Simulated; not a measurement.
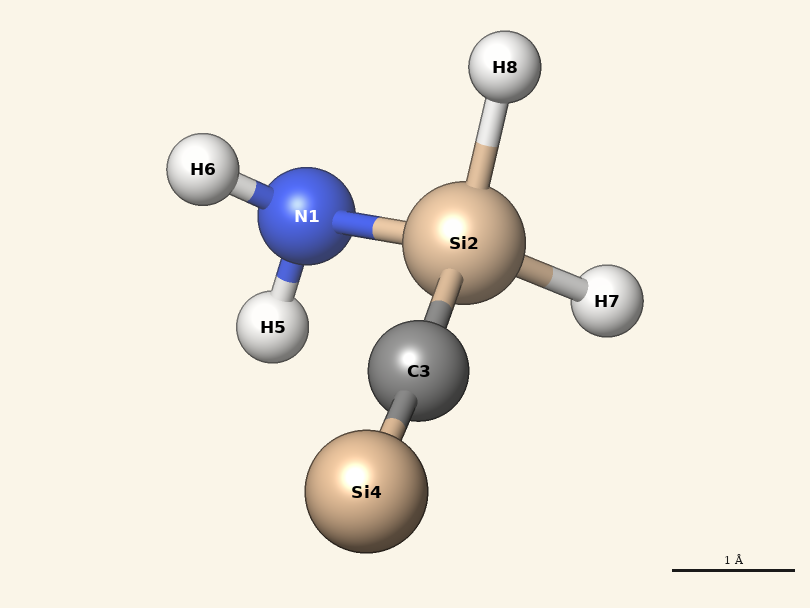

The species has charge −1 and is a spin singlet. The computed structure is the end point of a PBE-D4/def2-SVPD optimisation. No frequency run is at hand to confirm it as a minimum.

Which atoms are bonded, and how long are the bonds?

| bond | length (Å) |
| --- | --- |
| N1–Si2 | 1.812 |
| N1–H5 | 1.027 |
| N1–H6 | 1.027 |
| Si2–C3 | 1.797 |
| Si2–H7 | 1.525 |
| Si2–H8 | 1.525 |
| C3–Si4 | 1.675 |

Cost: the run behind this (8 atoms in its input) took 20 s (wall time) on 2 threads of Arm Neoverse V2. The host was shared with other jobs. The program was a development build.
